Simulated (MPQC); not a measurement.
# Two attempts at C2H2F4 (norflurane)

Aim: the energy of C2H2F4 (norflurane) at MP2/3-21G.

Program for the calculation: MPQC 2.3.1.

1 further run of the same task is left out (set aside as unsound or not needed).

## (1) The molecule

C2H2F4 has 8 atoms, charge 0, and is taken as a singlet. As SMILES, `FCC(F)(F)F`. The shape is that of a PBE0-D4/def2-TZVP optimisation.

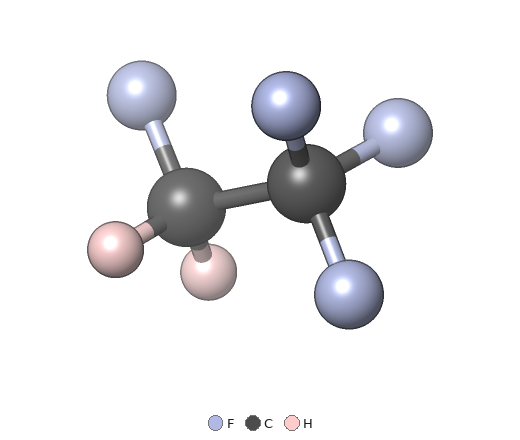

Viewed from a chosen angle; fluorine light blue, carbon dark grey, hydrogen pink.

## (2) Try one

File mol.in:

```
% C2H2F4 MP2
method: MP2
memory: 1000000000
charge: 1
frozen_docc: 6
optimize: no
molecule: (bohr)
  F   -0.42443249  -2.84687241   1.72947735
  C   -0.39911016  -1.39423993  -0.40005502
  C    0.39911016   1.27424233   0.25605789
  F    2.71062315   1.34416219   1.25175458
  F    0.41025954   2.66791534  -1.85590003
  F   -1.18032294   2.35006341   1.89520633
  H    0.94864251  -2.17053943  -1.75763427
  H   -2.29091498  -1.33244589  -1.22435356
basis: 3-21G
checkpoint: no
symmetry: auto
```

The run is started by

```console
mpqc mol.in > mol.out
```

Standard output:

```text
mpqc: error: given multiplicity is not possible
```

Run time: 0.12 s. Hardware: 1 thread of AMD EPYC 7R13 (Zen 3), shared host.

## (3) What went wrong

The input was rejected.

The log says `mpqc: error: given multiplicity is not possible`. What is wrong: charge and multiplicity as typed don't fit the electron count or the species meant. To mend it: charge 0 in place of 1. That is the species meant; for the charge typed, the multiplicity would have to change.

## (4) Second attempt

Edit mol.in of step 2 so:

```diff
@@ -1,7 +1,2 @@
-% C2H2F4 MP2
-method: MP2
-memory: 1000000000
-charge: 1
-frozen_docc: 6
-optimize: no
+% C2H2F4
 molecule: (bohr)
@@ -15,4 +10,8 @@
   H   -2.29091498  -1.33244589  -1.22435356
+frozen_docc: 6
+checkpoint: no
+optimize: no
+symmetry: auto
+memory: 1000000000
 basis: 3-21G
-checkpoint: no
-symmetry: auto
+method: MP2
```

The run is started by

```console
mpqc mol.in > mol.out
```

Standard output:

```text
MPQC: Massively Parallel Quantum Chemistry
[...]
      CLSCF::init: total charge = 0
[...]
      nbasis = 32
[...]
      iter     1 energy = -466.1015085969 delta = 3.94951e-01
[...]
  LUMO is    26   A =   0.248553
  total scf energy = -472.0880912826
[...]
  MP2 correlation energy [au]:         -0.639829322225
  MP2 energy [au]:                   -472.727920604869
Value of the MolecularEnergy: -472.7279206049
[...]
        symmetry = c1
[...]
```

Wall time 1.9 s (1 thread of AMD EPYC 7R13 (Zen 3), shared host).

## (5) Outcome

Level: MP2/3-21G.

| quantity | value |
| --- | --- |
| total energy | -472.72792 Eh |
| HOMO energy (Hartree–Fock orbitals) | -14.76 eV |
| LUMO energy (Hartree–Fock orbitals) | 6.76 eV |
| HOMO–LUMO gap (Hartree–Fock orbitals) | 21.52 eV |
| correlation energy (6 core orbitals frozen) | -639.8 mEh |
